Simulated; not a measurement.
## Molecular dynamics, with input and output: CH9FOSi2 (part 1 of 4)

The run: molecular dynamics of CH9FOSi2. Method and program: RKS B3LYP/6-31G*.

It belongs to a series of runs on one base structure; here: dynamics from the highest image of the converged band.

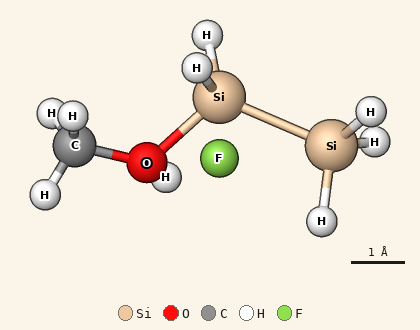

**Figure 1.** The structure as given in the input (ball-and-stick view, seen at a tilt).

## The input
```yaml
crystal:
  periodic: [false, false, false]
  atoms:
    - { symbol: Si, position_ang: [-0.423537, 0.530928, 0.43212] }
    - { symbol: O, position_ang: [0.189744, -0.394024, -1.047788] }
    - { symbol: C, position_ang: [-0.51672, -0.475692, -2.295237] }
    - { symbol: H, position_ang: [-1.773851, -0.146244, 0.343506] }
    - { symbol: H, position_ang: [-0.790471, 1.949307, 0.183802] }
    - { symbol: Si, position_ang: [0.527142, -0.157753, 2.453887] }
    - { symbol: H, position_ang: [1.111032, 0.208323, -0.919764] }
    - { symbol: F, position_ang: [1.486913, 1.025114, -0.019616] }
    - { symbol: H, position_ang: [-0.553272, 0.501055, -2.788929] }
    - { symbol: H, position_ang: [-0.002299, -1.200079, -2.930297] }
    - { symbol: H, position_ang: [-1.530245, -0.821513, -2.082333] }
    - { symbol: H, position_ang: [1.424889, 0.878185, 3.026772] }
    - { symbol: H, position_ang: [1.346914, -1.369372, 2.168922] }
    - { symbol: H, position_ang: [-0.496337, -0.528237, 3.475056] }
basis:
  gaussian: { orbitals: "6-31G*" }
hamiltonian:
  xc: b3lyp
md:
  timestep: 0.5
  n_steps: 63
  ensemble: nve
  temperature: 100.0
  initial_velocities: maxwell_boltzmann
  seed: 8836
```

Hardware: 2 threads of Intel Xeon @ 2.50GHz (Skylake/Cascade Lake), 16 GiB of memory available, shared host.

Run as:
```bash
dft run input.yaml --threads 2 --pin off --max-ram 3072MiB --backend cpu --events-out ev --progress --plain --runs-dir out
```

## The program's output
```
Engine: dft, x86_64-unknown-linux-gnu
Functional definition: B3LYP
  parameter a0 = 0.2
  parameter ax = 0.72
  parameter ac = 0.81
  exchange = (1 - a0 - ax)*slater_x + ax*b88_x + a0*exact_x
  correlation = (1 - ac)*vwn_rpa_c + ac*lyp_c
1094 factors; integrals over basis functions are off by at most 5.9e-4 eV
mean field evaluation 1: about -21698.8028 eV, gradient 4.6e1 eV
mean field evaluation 2: about -21695.7786 eV, gradient 6.4e1 eV
mean field evaluation 4: about -21702.6608 eV, gradient 2.2e0 eV
mean field evaluation 8: about -21702.6895 eV, gradient 7.8e-2 eV
mean field evaluation 16: about -21702.6896 eV, gradient 1.4e-5 eV
mean field -21702.68955444 eV, -797.5591305142 hartree, gradient 1.4e-5 eV, S^2 0.000000; 0 other end points of the search recorded, 0 dependent functions left out
the calculation of the forces begins
reference -21702.68982451 eV, -797.5591404393 hartree; 30, 30 occupied and 71, 71 virtual orbitals, 1094 factors
md step     0: t =     0.00 fs  T =   100.0 K  F+E_penalty+E_count = -21702.68955444 eV  E_kin = 0.155112 eV  conserved = -21702.53444244 eV  (27 SCF iters)
these checks for a lower state are left out or cut short: starts, cluster_reference, orbital_swaps, neighbouring_geometries, increment
1094 factors; integrals over basis functions are off by at most 5.9e-4 eV
mean field -21702.68777929 eV, -797.5590652787 hartree, gradient 6.6e-6 eV, S^2 0.000000; 0 other end points of the search recorded, 0 dependent functions left out
[... from here on the field's lines of each further geometry are left out, up to the last ...]
md step     1: t =     0.50 fs  T =    98.9 K  F+E_penalty+E_count = -21702.68777929 eV  E_kin = 0.153352 eV  conserved = -21702.53442750 eV  (24 SCF iters)
md step     2: t =     1.00 fs  T =    95.4 K  F+E_penalty+E_count = -21702.68234711 eV  E_kin = 0.147959 eV  conserved = -21702.53438792 eV  (23 SCF iters)
md step     3: t =     1.50 fs  T =    90.0 K  F+E_penalty+E_count = -21702.67387838 eV  E_kin = 0.139547 eV  conserved = -21702.53433093 eV  (23 SCF iters)
md step     4: t =     2.00 fs  T =    83.2 K  F+E_penalty+E_count = -21702.66326929 eV  E_kin = 0.129003 eV  conserved = -21702.53426606 eV  (24 SCF iters)
md step     5: t =     2.50 fs  T =    75.6 K  F+E_penalty+E_count = -21702.65154026 eV  E_kin = 0.117338 eV  conserved = -21702.53420243 eV  (23 SCF iters)
md step     6: t =     3.00 fs  T =    68.0 K  F+E_penalty+E_count = -21702.63968431 eV  E_kin = 0.105534 eV  conserved = -21702.53414987 eV  (23 SCF iters)
md step     7: t =     3.50 fs  T =    60.9 K  F+E_penalty+E_count = -21702.62853377 eV  E_kin = 0.094421 eV  conserved = -21702.53411252 eV  (23 SCF iters)
md step     8: t =     4.00 fs  T =    54.5 K  F+E_penalty+E_count = -21702.61868354 eV  E_kin = 0.084592 eV  conserved = -21702.53409184 eV  (24 SCF iters)
md step     9: t =     4.50 fs  T =    49.2 K  F+E_penalty+E_count = -21702.61046674 eV  E_kin = 0.076381 eV  conserved = -21702.53408583 eV  (23 SCF iters)
md step    10: t =     5.00 fs  T =    45.1 K  F+E_penalty+E_count = -21702.60398486 eV  E_kin = 0.069895 eV  conserved = -21702.53409030 eV  (23 SCF iters)
md step    11: t =     5.50 fs  T =    42.0 K  F+E_penalty+E_count = -21702.59917516 eV  E_kin = 0.065075 eV  conserved = -21702.53410017 eV  (24 SCF iters)
md step    12: t =     6.00 fs  T =    39.8 K  F+E_penalty+E_count = -21702.59589193 eV  E_kin = 0.061781 eV  conserved = -21702.53411066 eV  (23 SCF iters)
md step    13: t =     6.50 fs  T =    38.6 K  F+E_penalty+E_count = -21702.59397737 eV  E_kin = 0.059858 eV  conserved = -21702.53411923 eV  (24 SCF iters)
md step    14: t =     7.00 fs  T =    38.1 K  F+E_penalty+E_count = -21702.59330095 eV  E_kin = 0.059175 eV  conserved = -21702.53412619 eV  (23 SCF iters)
md step    15: t =     7.50 fs  T =    38.4 K  F+E_penalty+E_count = -21702.59375969 eV  E_kin = 0.059627 eV  conserved = -21702.53413313 eV  (23 SCF iters)
md step    16: t =     8.00 fs  T =    39.4 K  F+E_penalty+E_count = -21702.59525172 eV  E_kin = 0.061110 eV  conserved = -21702.53414217 eV  (23 SCF iters)
md step    17: t =     8.50 fs  T =    40.9 K  F+E_penalty+E_count = -21702.59764233 eV  E_kin = 0.063488 eV  conserved = -21702.53415450 eV  (23 SCF iters)
md step    18: t =     9.00 fs  T =    42.9 K  F+E_penalty+E_count = -21702.60074652 eV  E_kin = 0.066577 eV  conserved = -21702.53416941 eV  (23 SCF iters)
md step    19: t =     9.50 fs  T =    45.2 K  F+E_penalty+E_count = -21702.60434115 eV  E_kin = 0.070157 eV  conserved = -21702.53418391 eV  (23 SCF iters)
md step    20: t =    10.00 fs  T =    47.7 K  F+E_penalty+E_count = -21702.60820522 eV  E_kin = 0.074010 eV  conserved = -21702.53419515 eV  (23 SCF iters)
md step    21: t =    10.50 fs  T =    50.3 K  F+E_penalty+E_count = -21702.61216661 eV  E_kin = 0.077965 eV  conserved = -21702.53420160 eV  (25 SCF iters)
md step    22: t =    11.00 fs  T =    52.8 K  F+E_penalty+E_count = -21702.61613235 eV  E_kin = 0.081930 eV  conserved = -21702.53420224 eV  (25 SCF iters)
md step    23: t =    11.50 fs  T =    55.4 K  F+E_penalty+E_count = -21702.62009317 eV  E_kin = 0.085893 eV  conserved = -21702.53419976 eV  (23 SCF iters)
md step    24: t =    12.00 fs  T =    58.0 K  F+E_penalty+E_count = -21702.62409026 eV  E_kin = 0.089893 eV  conserved = -21702.53419721 eV  (23 SCF iters)
md step    25: t =    12.50 fs  T =    60.6 K  F+E_penalty+E_count = -21702.62816578 eV  E_kin = 0.093968 eV  conserved = -21702.53419790 eV  (23 SCF iters)
md step    26: t =    13.00 fs  T =    63.2 K  F+E_penalty+E_count = -21702.63231151 eV  E_kin = 0.098107 eV  conserved = -21702.53420408 eV  (23 SCF iters)
md step    27: t =    13.50 fs  T =    65.9 K  F+E_penalty+E_count = -21702.63643515 eV  E_kin = 0.102219 eV  conserved = -21702.53421578 eV  (23 SCF iters)
md step    28: t =    14.00 fs  T =    68.4 K  F+E_penalty+E_count = -21702.64035780 eV  E_kin = 0.106127 eV  conserved = -21702.53423119 eV  (23 SCF iters)
md step    29: t =    14.50 fs  T =    70.7 K  F+E_penalty+E_count = -21702.64384321 eV  E_kin = 0.109596 eV  conserved = -21702.53424691 eV  (23 SCF iters)
md step    30: t =    15.00 fs  T =    72.5 K  F+E_penalty+E_count = -21702.64665281 eV  E_kin = 0.112395 eV  conserved = -21702.53425822 eV  (23 SCF iters)
md step    31: t =    15.50 fs  T =    73.7 K  F+E_penalty+E_count = -21702.64861474 eV  E_kin = 0.114353 eV  conserved = -21702.53426131 eV  (24 SCF iters)
md step    32: t =    16.00 fs  T =    74.4 K  F+E_penalty+E_count = -21702.64968578 eV  E_kin = 0.115432 eV  conserved = -21702.53425370 eV  (25 SCF iters)
md step    33: t =    16.50 fs  T =    74.6 K  F+E_penalty+E_count = -21702.64999031 eV  E_kin = 0.115755 eV  conserved = -21702.53423534 eV  (23 SCF iters)
md step    34: t =    17.00 fs  T =    74.5 K  F+E_penalty+E_count = -21702.64982061 eV  E_kin = 0.115612 eV  conserved = -21702.53420907 eV  (23 SCF iters)
md step    35: t =    17.50 fs  T =    74.4 K  F+E_penalty+E_count = -21702.64959183 eV  E_kin = 0.115411 eV  conserved = -21702.53418042 eV  (23 SCF iters)
md step    36: t =    18.00 fs  T =    74.5 K  F+E_penalty+E_count = -21702.64975705 eV  E_kin = 0.115601 eV  conserved = -21702.53415598 eV  (24 SCF iters)
md step    37: t =    18.50 fs  T =    75.1 K  F+E_penalty+E_count = -21702.65070353 eV  E_kin = 0.116562 eV  conserved = -21702.53414177 eV  (23 SCF iters)
md step    38: t =    19.00 fs  T =    76.4 K  F+E_penalty+E_count = -21702.65265958 eV  E_kin = 0.118518 eV  conserved = -21702.53414111 eV  (23 SCF iters)
md step    39: t =    19.50 fs  T =    78.3 K  F+E_penalty+E_count = -21702.65564383 eV  E_kin = 0.121491 eV  conserved = -21702.53415320 eV  (23 SCF iters)
md step    40: t =    20.00 fs  T =    80.8 K  F+E_penalty+E_count = -21702.65947686 eV  E_kin = 0.125303 eV  conserved = -21702.53417353 eV  (23 SCF iters)
md step    41: t =    20.50 fs  T =    83.6 K  F+E_penalty+E_count = -21702.66385162 eV  E_kin = 0.129656 eV  conserved = -21702.53419521 eV  (23 SCF iters)
md step    42: t =    21.00 fs  T =    86.5 K  F+E_penalty+E_count = -21702.66843806 eV  E_kin = 0.134226 eV  conserved = -21702.53421204 eV  (24 SCF iters)
md step    43: t =    21.50 fs  T =    89.5 K  F+E_penalty+E_count = -21702.67298043 eV  E_kin = 0.138760 eV  conserved = -21702.53422034 eV  (24 SCF iters)
md step    44: t =    22.00 fs  T =    92.3 K  F+E_penalty+E_count = -21702.67735333 eV  E_kin = 0.143133 eV  conserved = -21702.53422024 eV  (26 SCF iters)
md step    45: t =    22.50 fs  T =    95.0 K  F+E_penalty+E_count = -21702.68155909 eV  E_kin = 0.147344 eV  conserved = -21702.53421495 eV  (24 SCF iters)
md step    46: t =    23.00 fs  T =    97.7 K  F+E_penalty+E_count = -21702.68567809 eV  E_kin = 0.151469 eV  conserved = -21702.53420901 eV  (24 SCF iters)
md step    47: t =    23.50 fs  T =   100.3 K  F+E_penalty+E_count = -21702.68980194 eV  E_kin = 0.155596 eV  conserved = -21702.53420583 eV  (24 SCF iters)
md step    48: t =    24.00 fs  T =   103.0 K  F+E_penalty+E_count = -21702.69398482 eV  E_kin = 0.159779 eV  conserved = -21702.53420555 eV  (24 SCF iters)
md step    49: t =    24.50 fs  T =   105.8 K  F+E_penalty+E_count = -21702.69823770 eV  E_kin = 0.164032 eV  conserved = -21702.53420599 eV  (23 SCF iters)
md step    50: t =    25.00 fs  T =   108.5 K  F+E_penalty+E_count = -21702.70256279 eV  E_kin = 0.168359 eV  conserved = -21702.53420348 eV  (24 SCF iters)
md step    51: t =    25.50 fs  T =   111.4 K  F+E_penalty+E_count = -21702.70701119 eV  E_kin = 0.172817 eV  conserved = -21702.53419430 eV  (24 SCF iters)
md step    52: t =    26.00 fs  T =   114.5 K  F+E_penalty+E_count = -21702.71173715 eV  E_kin = 0.177560 eV  conserved = -21702.53417677 eV  (24 SCF iters)
md step    53: t =    26.50 fs  T =   117.9 K  F+E_penalty+E_count = -21702.71702292 eV  E_kin = 0.182871 eV  conserved = -21702.53415241 eV  (25 SCF iters)
md step    54: t =    27.00 fs  T =   121.9 K  F+E_penalty+E_count = -21702.72325861 eV  E_kin = 0.189133 eV  conserved = -21702.53412521 eV  (25 SCF iters)
md step    55: t =    27.50 fs  T =   126.9 K  F+E_penalty+E_count = -21702.73087639 eV  E_kin = 0.196775 eV  conserved = -21702.53410169 eV  (24 SCF iters)
md step    56: t =    28.00 fs  T =   132.9 K  F+E_penalty+E_count = -21702.74024621 eV  E_kin = 0.206156 eV  conserved = -21702.53408986 eV  (24 SCF iters)
md step    57: t =    28.50 fs  T =   140.2 K  F+E_penalty+E_count = -21702.75155250 eV  E_kin = 0.217456 eV  conserved = -21702.53409653 eV  (24 SCF iters)
md step    58: t =    29.00 fs  T =   148.6 K  F+E_penalty+E_count = -21702.76468535 eV  E_kin = 0.230560 eV  conserved = -21702.53412567 eV  (24 SCF iters)
md step    59: t =    29.50 fs  T =   158.0 K  F+E_penalty+E_count = -21702.77918153 eV  E_kin = 0.245006 eV  conserved = -21702.53417582 eV  (24 SCF iters)
md step    60: t =    30.00 fs  T =   167.6 K  F+E_penalty+E_count = -21702.79425193 eV  E_kin = 0.260013 eV  conserved = -21702.53423878 eV  (25 SCF iters)
md step    61: t =    30.50 fs  T =   177.0 K  F+E_penalty+E_count = -21702.80891147 eV  E_kin = 0.274610 eV  conserved = -21702.53430111 eV  (27 SCF iters)
md step    62: t =    31.00 fs  T =   185.6 K  F+E_penalty+E_count = -21702.82219035 eV  E_kin = 0.287843 eV  conserved = -21702.53434758 eV  (27 SCF iters)
the calculation of the forces begins
reference -21702.83363659 eV, -797.5644254355 hartree; 30, 30 occupied and 71, 71 virtual orbitals, 1094 factors
1094 factors; integrals over basis functions are off by at most 6.0e-4 eV
mean field -21702.83336579 eV, -797.5644154840 hartree, gradient 8.8e-5 eV, S^2 0.000000; 1 other end points of the search recorded, 0 dependent functions left out
the calculation of the forces begins
reference -21702.83363659 eV, -797.5644254355 hartree; 30, 30 occupied and 71, 71 virtual orbitals, 1094 factors
md step    63: t =    31.50 fs  T =   192.8 K  F+E_penalty+E_count = -21702.83336579 eV  E_kin = 0.298998 eV  conserved = -21702.53436781 eV  (26 SCF iters)
```

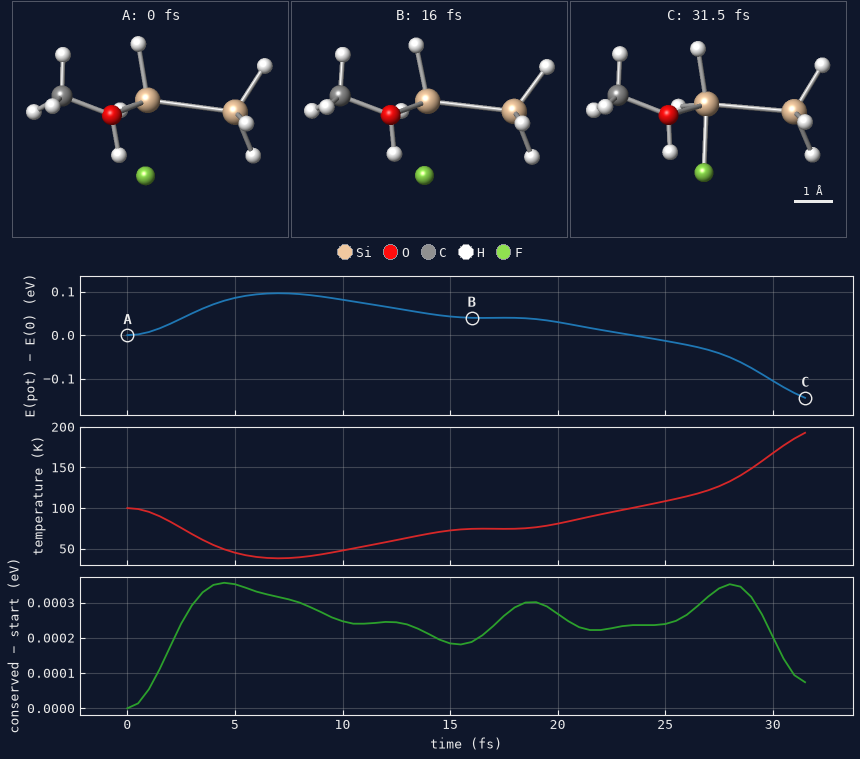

**Figure 2.** Frames of the molecular dynamics (ball-and-stick, seen at a tilt) above the curves, on which the letters mark them. The trajectory kept here has 64 frames over 31.5 fs. The temperature starts at 100 K, ranges from 38 to 193 K and averages 111 K over the second half. The potential energy ends 0.144 eV below its first value. The conserved quantity stays within 0.00036 eV. After an unweighted best fit of the last frame on the first, the root-mean-square displacement is 0.14 Å, and H7 has moved furthest (0.34 Å).

```
Total energy: -21702.83363659 eV, -797.5644254355 hartree
Atom 0 at    -0.332502     0.561406     0.441118 Å, force     0.837312     0.176374     0.090157 eV/Å
Atom 1 at     0.208488    -0.473453    -1.119385 Å, force    -0.329460    -0.458099    -0.081969 eV/Å
Atom 2 at    -0.558189    -0.451874    -2.333829 Å, force     0.196822    -0.121817    -0.028364 eV/Å
Atom 3 at    -1.599700    -0.249096     0.310406 Å, force    -0.170638    -0.029212    -0.072322 eV/Å
Atom 4 at    -0.894049     1.920491     0.213367 Å, force     0.073612     0.075881    -0.027363 eV/Å
Atom 5 at     0.514503    -0.149662     2.486268 Å, force    -0.048802     0.245515     0.196600 eV/Å
Atom 6 at     1.086660    -0.033373    -1.186919 Å, force     0.195566     0.121837    -0.093737 eV/Å
Atom 7 at     1.392247     1.028343     0.015832 Å, force    -0.646191     0.104454     0.326194 eV/Å
Atom 8 at    -0.628545     0.572999    -2.692378 Å, force    -0.094777     0.117726    -0.273531 eV/Å
Atom 9 at    -0.041882    -1.098607    -3.040184 Å, force    -0.075726    -0.000708    -0.274755 eV/Å
Atom 10 at    -1.548457    -0.847611    -2.116589 Å, force    -0.021263    -0.007287     0.134720 eV/Å
Atom 11 at     1.385474     0.910496     3.082502 Å, force     0.040325    -0.227935    -0.018394 eV/Å
Atom 12 at     1.314035    -1.381188     2.191541 Å, force     0.005002     0.107279     0.124864 eV/Å
Atom 13 at    -0.540602    -0.481253     3.490216 Å, force     0.038220    -0.104006    -0.002101 eV/Å
Dipole moment:    -0.214043    -0.240241    -0.861429 e Å
```

## Trajectory as extended XYZ (Å, eV, eV/Å), 56 of the 64 frames kept, from step=0 to step=63
```
14
Properties=species:S:1:pos:R:3:forces:R:3 step=0 time_fs=0.0 energy=-21702.68955 temperature=100.0
Si   -0.4235    0.5309    0.4321    0.0171   0.0073  -0.0156
O     0.1897   -0.3940   -1.0478    0.0054  -0.0071   0.0212
C    -0.5167   -0.4757   -2.2952   -0.0042   0.0086  -0.0055
H    -1.7739   -0.1462    0.3435    0.0006  -0.0050   0.0038
H    -0.7905    1.9493    0.1838   -0.0012   0.0000   0.0006
Si    0.5271   -0.1578    2.4539   -0.0141  -0.0038   0.0006
H     1.1110    0.2083   -0.9198   -0.0108  -0.0136  -0.0239
F     1.4869    1.0251   -0.0196    0.0040   0.0102   0.0116
H    -0.5533    0.5011   -2.7889    0.0000   0.0006   0.0020
H    -0.0023   -1.2001   -2.9303   -0.0001   0.0007   0.0005
H    -1.5302   -0.8215   -2.0823   -0.0001   0.0012  -0.0004
H     1.4249    0.8782    3.0268   -0.0025   0.0028  -0.0017
H     1.3469   -1.3694    2.1689    0.0033   0.0011   0.0033
H    -0.4963   -0.5282    3.4751    0.0029  -0.0029   0.0034
14
Properties=species:S:1:pos:R:3:forces:R:3 step=1 time_fs=0.5 energy=-21702.68778 temperature=98.9
Si   -0.4224    0.5302    0.4331   -0.0455  -0.0284  -0.0688
O     0.1913   -0.3945   -1.0479   -0.0585  -0.0392  -0.0056
C    -0.5184   -0.4755   -2.2975   -0.0183   0.0665   0.0985
H    -1.7828   -0.1408    0.3417    0.1028   0.0069   0.0104
H    -0.7925    1.9453    0.1853    0.0040   0.0505  -0.0047
Si    0.5259   -0.1569    2.4540    0.0646  -0.0277   0.0331
H     1.1152    0.2020   -0.9234   -0.0680   0.0006  -0.0089
F     1.4868    1.0257   -0.0199   -0.0028  -0.0026   0.0270
H    -0.5551    0.5079   -2.7828    0.0061  -0.1035  -0.0162
H    -0.0016   -1.2025   -2.9264   -0.0005   0.0304  -0.0565
H    -1.5338   -0.8238   -2.0858    0.0789   0.0356   0.0081
H     1.4323    0.8761    3.0256   -0.0487  -0.0212  -0.0162
H     1.3481   -1.3686    2.1678   -0.0153   0.0184   0.0006
H    -0.4928   -0.5340    3.4777    0.0013   0.0137  -0.0010
14
Properties=species:S:1:pos:R:3:forces:R:3 step=2 time_fs=1.0 energy=-21702.68235 temperature=95.4
Si   -0.4213    0.5295    0.4341   -0.1034  -0.0593  -0.1212
O     0.1928   -0.3949   -1.0480   -0.1211  -0.0711  -0.0310
C    -0.5200   -0.4753   -2.2997   -0.0263   0.1203   0.1989
H    -1.7915   -0.1354    0.3400    0.1999   0.0158   0.0168
H    -0.7946    1.9414    0.1869    0.0092   0.0992  -0.0098
Si    0.5247   -0.1561    2.4541    0.1415  -0.0519   0.0654
H     1.1192    0.1956   -0.9271   -0.1234   0.0146   0.0051
F     1.4866    1.0262   -0.0202   -0.0102  -0.0147   0.0431
H    -0.5569    0.5144   -2.7767    0.0120  -0.2019  -0.0364
H    -0.0009   -1.2049   -2.9227   -0.0015   0.0601  -0.1110
H    -1.5372   -0.8260   -2.0892    0.1507   0.0675   0.0175
H     1.4396    0.8740    3.0243   -0.0938  -0.0436  -0.0297
H     1.3493   -1.3677    2.1667   -0.0333   0.0347  -0.0022
H    -0.4893   -0.5398    3.4804   -0.0002   0.0302  -0.0057
```

The B3LYP/6-31G* dynamics run behind this (14 atoms in its input) took 4 min (wall time) on 2 threads of Intel Xeon Platinum 8259CL (Skylake/Cascade Lake). The machine was shared with other jobs. The program was a development build.
